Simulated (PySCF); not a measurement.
# Geometry relaxation of CH8B2SSi

- system: CH8B2SSi
- method: PBE0-D3(BJ)/def2-SVP geometry optimisation, gas phase (PySCF 2.14.0)

It belongs to a series of runs on one base structure; here: H on B replaced by SSiH3.

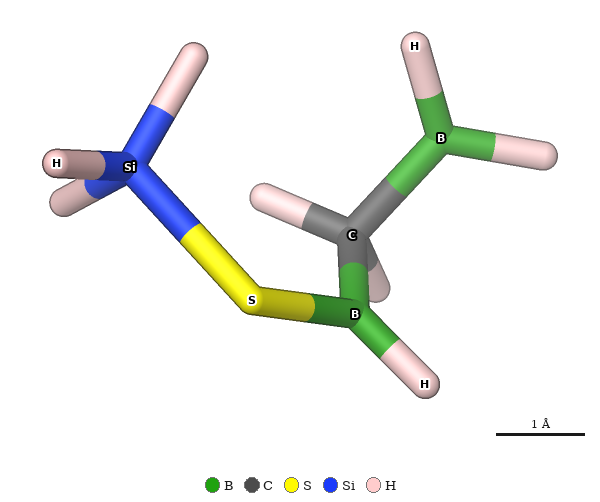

**Figure 1.** The input geometry (stick view, seen at a tilt). Bond lengths as drawn: B–C 1.54 to 1.59 Å, B–H 1.15 to 1.20 Å, B–S 1.82 Å, C–H 1.07 to 1.11 Å, H–Si 1.46 to 1.48 Å and S–Si 2.14 Å.

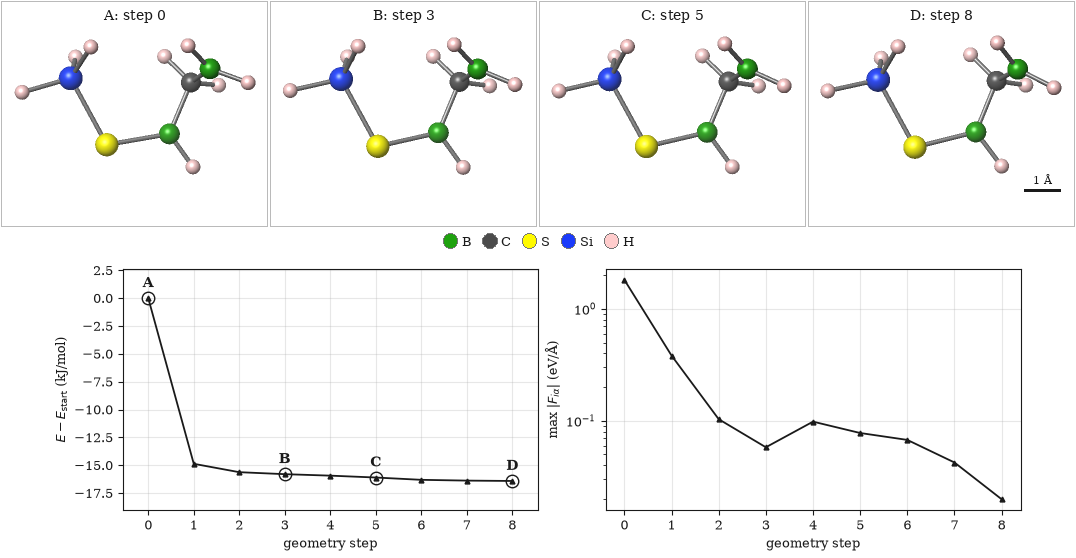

**Figure 2.** Frames of the relaxation (ball-and-stick view, seen at a tilt) above the curves, on which the letters mark them (steps are counted from 0).

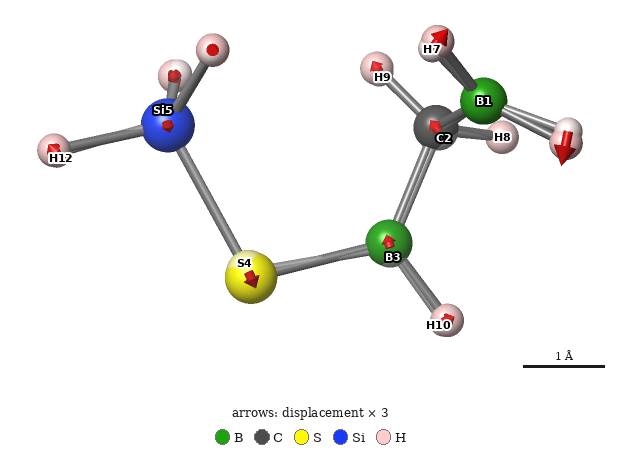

**Figure 3.** Start (faint) and end (solid) with the displacements as red arrows, magnified 3 times (ball-and-stick view, seen at a tilt). The two geometries are laid on each other by the best rigid fit. The energy falls by 16.4 kJ/mol in 8 geometry steps. Largest force component: 1.8 eV/Å at the start, 0.02 eV/Å at the end. H6 moves most after the best rigid fit: 0.15 Å. Largest moves by element: H 0.15 Å, S 0.08 Å, C 0.06 Å, B 0.06 Å, Si 0.05 Å. Distances before and after: B3–H10 1.146 → 1.208 Å, C2–H8 1.067 → 1.105 Å, Si5–H12 1.456 → 1.490 Å, B1–H7 1.180 → 1.210 Å. Among the angles that change: B3–S4–Si5 108.2° → 104.3°, S4–Si5–H12 101.9° → 105.6°, C2–B3–S4 123.2° → 126.6°. (Atoms are counted from 1 in the order of the input.)

The input that produced these results follows, with the program's output.

Input
```
{"job": {"xc": "PBE0", "basis": "def2-SVP", "d3": "d3bj", "grid": 1, "shake": 0.01, "kind": "geom"}, "charge": 0, "multiplicity": 1}
B     -1.621060     1.109150     0.264000
C     -1.183490    -0.362220     0.318340
B     -0.615590    -0.672800    -1.128990
S      1.154850    -0.630260    -1.531600
Si     2.236510    -0.164680     0.253640
H     -2.683540     1.410150    -0.207660
H     -0.928460     1.989490     0.635870
H     -2.011710    -1.015080     0.481440
H     -0.437230    -0.527410     1.119530
H     -1.313320    -0.929220    -2.001020
H      2.034460    -1.237590     1.239560
H      3.609020    -0.122940    -0.230190
H      1.765390     1.136520     0.776780
```

The first line tells a small driver script what to run in PySCF; the rest is the geometry in Å.

Run as:
```bash
OMP_NUM_THREADS=1 python <driver script> task.json out
```

Output
```
step   0  E = -779.65611618  max force = 0.035362
step   1  E = -779.66177856  max force = 0.007448
step   2  E = -779.66206520  max force = 0.002011
step   3  E = -779.66213290  max force = 0.001127
step   4  E = -779.66218345  max force = 0.001911
step   5  E = -779.66224749  max force = 0.001514
step   6  E = -779.66232627  max force = 0.001313
step   7  E = -779.66235286  max force = 0.000824
step   8  E = -779.66236557  max force = 0.000388
optimisation converged
```

Trajectory as extended XYZ (Å, eV, eV/Å), 9 frames, from step=0 to step=8
```
13
Properties=species:S:1:pos:R:3:forces:R:3 step=0 energy=-21215.52354
B    -1.6211    1.1092    0.2640   -0.5672  -0.0874  -0.2575
C    -1.1835   -0.3622    0.3183    1.4015   0.2193   0.0700
B    -0.6156   -0.6728   -1.1290    1.4677   0.4360   1.8184
S     1.1548   -0.6303   -1.5316   -0.7002  -0.1773  -0.6546
Si    2.2365   -0.1647    0.2536   -0.6488   0.0881  -0.0527
H    -2.6835    1.4102   -0.2077   -0.2245   0.0421  -0.1245
H    -0.9285    1.9895    0.6359    0.5185   0.4893   0.2603
H    -2.0117   -1.0151    0.4814   -1.1572  -0.7266   0.0143
H    -0.4372   -0.5274    1.1195    0.0330   0.0189  -0.2522
H    -1.3133   -0.9292   -2.0010   -0.9278  -0.3454  -1.3363
H     2.0345   -1.2376    1.2396    0.0472  -0.2283   0.3545
H     3.6090   -0.1229   -0.2302    0.6717   0.0848  -0.0305
H     1.7654    1.1365    0.7768    0.0860   0.1865   0.1908
13
Properties=species:S:1:pos:R:3:forces:R:3 step=1 energy=-21215.67762
B    -1.6281    0.9431    0.3690    0.0728   0.0678  -0.0033
C    -1.1152   -0.5270    0.3961   -0.2845  -0.1706   0.0599
B    -0.5997   -0.7309   -1.0693   -0.2645  -0.0234  -0.3830
S     1.0546   -0.4143   -1.6884    0.0531  -0.0109   0.1582
Si    2.1827    0.0792    0.0963    0.1592  -0.0263   0.0130
H    -2.7090    1.2148   -0.0954   -0.0455  -0.0148  -0.0189
H    -0.9254    1.8496    0.7574   -0.0270  -0.0286   0.0178
H    -1.9695   -1.2199    0.5442    0.1881   0.1254  -0.0704
H    -0.3359   -0.6895    1.1518    0.1015   0.0148   0.0507
H    -1.3600   -1.0489   -1.9700    0.1404   0.0489   0.2531
H     2.0764   -1.0043    1.1178   -0.0371  -0.0116  -0.0357
H     3.6032    0.1872   -0.3425   -0.0168   0.0197  -0.0197
H     1.7429    1.3693    0.6969   -0.0397   0.0095  -0.0217
13
Properties=species:S:1:pos:R:3:forces:R:3 step=2 energy=-21215.68542
B    -1.6646    0.9520    0.3606   -0.0152  -0.0231  -0.0032
C    -1.1210   -0.5077    0.3972   -0.0129  -0.0113   0.0686
B    -0.6040   -0.7132   -1.0688   -0.0148  -0.0026  -0.1034
S     1.0607   -0.4031   -1.6720    0.0006  -0.0450   0.0428
Si    2.2183    0.0591    0.1010    0.0204   0.0024   0.0060
H    -2.7540    1.1838   -0.1106    0.0010   0.0167  -0.0114
H    -0.9921    1.8779    0.7529   -0.0017  -0.0133   0.0101
H    -1.9558   -1.2144    0.5433    0.0234   0.0077  -0.0169
H    -0.3342   -0.6498    1.1541    0.0124   0.0191  -0.0235
H    -1.3569   -1.0482   -1.9556    0.0291   0.0397   0.0503
H     2.1164   -1.0466    1.0979   -0.0121  -0.0048  -0.0091
H     3.6302    0.1809   -0.3598   -0.0169   0.0100  -0.0141
H     1.7740    1.3378    0.7237   -0.0132   0.0045   0.0038
13
Properties=species:S:1:pos:R:3:forces:R:3 step=3 energy=-21215.68726
B    -1.6577    0.9497    0.3618   -0.0091  -0.0135   0.0105
C    -1.1150   -0.5102    0.3929    0.0041   0.0382   0.0182
B    -0.6059   -0.7152   -1.0771    0.0580   0.0305   0.0378
S     1.0654   -0.4212   -1.6670   -0.0017  -0.0361  -0.0343
Si    2.2106    0.0608    0.1070   -0.0129   0.0083   0.0076
H    -2.7450    1.1955   -0.1088    0.0132  -0.0145  -0.0099
H    -0.9808    1.8681    0.7624    0.0016   0.0081   0.0096
H    -1.9479   -1.2164    0.5380   -0.0261  -0.0354   0.0070
H    -0.3226   -0.6536    1.1441   -0.0158   0.0095  -0.0249
H    -1.3605   -1.0404   -1.9601   -0.0213   0.0087  -0.0273
H     2.1082   -1.0421    1.1064    0.0095  -0.0007   0.0032
H     3.6207    0.1942   -0.3535   -0.0022   0.0060  -0.0026
H     1.7477    1.3395    0.7179    0.0027  -0.0092   0.0052
13
Properties=species:S:1:pos:R:3:forces:R:3 step=4 energy=-21215.68864
B    -1.6753    0.9493    0.3633   -0.0106  -0.0090   0.0023
C    -1.1260   -0.5071    0.3952    0.0983   0.0719  -0.0250
B    -0.5972   -0.7063   -1.0707    0.0207   0.0113   0.0748
S     1.0784   -0.4423   -1.6597   -0.0173  -0.0147  -0.0167
Si    2.2275    0.0551    0.1066   -0.0361   0.0045   0.0058
H    -2.7516    1.1931   -0.1333    0.0128  -0.0116  -0.0027
H    -1.0126    1.8673    0.7876    0.0002   0.0132   0.0094
H    -1.9569   -1.2184    0.5221   -0.0349  -0.0488   0.0066
H    -0.3421   -0.6503    1.1543   -0.0091   0.0000   0.0010
H    -1.3503   -1.0182   -1.9561   -0.0606  -0.0127  -0.0861
H     2.1382   -1.0467    1.1083    0.0172   0.0031   0.0108
H     3.6309    0.2017   -0.3683    0.0143   0.0038   0.0126
H     1.7540    1.3315    0.7145    0.0052  -0.0112   0.0072
13
Properties=species:S:1:pos:R:3:forces:R:3 step=5 energy=-21215.69038
B    -1.6776    0.9525    0.3618   -0.0279  -0.0214  -0.0168
C    -1.1169   -0.4986    0.3940    0.0778   0.0485  -0.0359
B    -0.5963   -0.7008   -1.0749   -0.0044   0.0056   0.0742
S     1.0820   -0.4531   -1.6596    0.0084  -0.0084  -0.0269
Si    2.2240    0.0458    0.1117   -0.0265  -0.0005  -0.0041
H    -2.7532    1.1776   -0.1439    0.0014   0.0194   0.0014
H    -1.0283    1.8794    0.7889   -0.0075  -0.0023   0.0064
H    -1.9429   -1.2170    0.5236   -0.0147  -0.0187   0.0128
H    -0.3290   -0.6358    1.1491   -0.0009  -0.0172   0.0168
H    -1.3549   -1.0052   -1.9605   -0.0351  -0.0039  -0.0530
H     2.1515   -1.0631    1.1071    0.0152   0.0009   0.0052
H     3.6250    0.2162   -0.3625    0.0140   0.0013   0.0132
H     1.7335    1.3106    0.7292    0.0003  -0.0035   0.0068
13
Properties=species:S:1:pos:R:3:forces:R:3 step=6 energy=-21215.69252
B    -1.7015    0.9585    0.3508   -0.0036   0.0107   0.0092
C    -1.0977   -0.4737    0.3921    0.0056  -0.0191  -0.0675
B    -0.5888   -0.6856   -1.0797   -0.0626  -0.0187   0.0202
S     1.0951   -0.4776   -1.6603    0.0401   0.0000  -0.0102
Si    2.2262    0.0181    0.1212   -0.0005   0.0010  -0.0210
H    -2.7719    1.1572   -0.1755   -0.0075   0.0006  -0.0046
H    -1.0886    1.9030    0.7942   -0.0075  -0.0058   0.0023
H    -1.9074   -1.2133    0.5270    0.0195   0.0244   0.0121
H    -0.3051   -0.5916    1.1448   -0.0105  -0.0141   0.0289
H    -1.3588   -0.9754   -1.9664    0.0292   0.0207   0.0277
H     2.2035   -1.1123    1.0949    0.0014  -0.0064  -0.0077
H     3.6194    0.2532   -0.3503    0.0036  -0.0037   0.0086
H     1.6927    1.2482    0.7711   -0.0073   0.0103   0.0019
13
Properties=species:S:1:pos:R:3:forces:R:3 step=7 energy=-21215.69325
B    -1.7105    0.9594    0.3498   -0.0124   0.0038   0.0050
C    -1.0951   -0.4679    0.3910    0.0287  -0.0124  -0.0424
B    -0.5839   -0.6801   -1.0794   -0.0398  -0.0124   0.0067
S     1.1035   -0.4909   -1.6593    0.0189   0.0065  -0.0002
Si    2.2312    0.0114    0.1221   -0.0012  -0.0007  -0.0108
H    -2.7757    1.1489   -0.1906   -0.0033   0.0067  -0.0016
H    -1.1139    1.9074    0.8073   -0.0056  -0.0059   0.0022
H    -1.9021   -1.2111    0.5209    0.0036   0.0160   0.0087
H    -0.3078   -0.5850    1.1496   -0.0094  -0.0074   0.0136
H    -1.3555   -0.9575   -1.9679    0.0212   0.0090   0.0192
H     2.2190   -1.1216    1.0929    0.0004  -0.0038  -0.0037
H     3.6231    0.2603   -0.3466    0.0008  -0.0027   0.0057
H     1.6848    1.2353    0.7742   -0.0020   0.0032  -0.0025
13
Properties=species:S:1:pos:R:3:forces:R:3 step=8 energy=-21215.69360
B    -1.7206    0.9591    0.3495   -0.0070   0.0006   0.0054
C    -1.0925   -0.4633    0.3885    0.0199  -0.0018  -0.0105
B    -0.5788   -0.6751   -1.0797   -0.0009  -0.0070  -0.0045
S     1.1110   -0.4964   -1.6595   -0.0028   0.0074   0.0054
Si    2.2366    0.0063    0.1221   -0.0004  -0.0041   0.0011
H    -2.7818    1.1436   -0.2009    0.0023   0.0003  -0.0019
H    -1.1386    1.9090    0.8212   -0.0015  -0.0007   0.0048
H    -1.8980   -1.2085    0.5150   -0.0092   0.0023   0.0019
H    -0.3116   -0.5797    1.1540   -0.0015   0.0037  -0.0025
H    -1.3497   -0.9453   -1.9695    0.0023  -0.0002   0.0017
H     2.2257   -1.1283    1.0911   -0.0017   0.0002   0.0004
H     3.6297    0.2582   -0.3413   -0.0008  -0.0005  -0.0002
H     1.6855    1.2288    0.7735    0.0012  -0.0001  -0.0010
```

Key numbers

- outcome: converged
- total energy: −779.662366 hartree
- dipole moment: 1.53 D
- point group: C1
- hardware: 1 CPU thread, shared host
- wall time: 38 s
- peak memory: 0.52 GiB

Hardware used: one thread of Arm Neoverse V2. The machine was shared with other jobs.
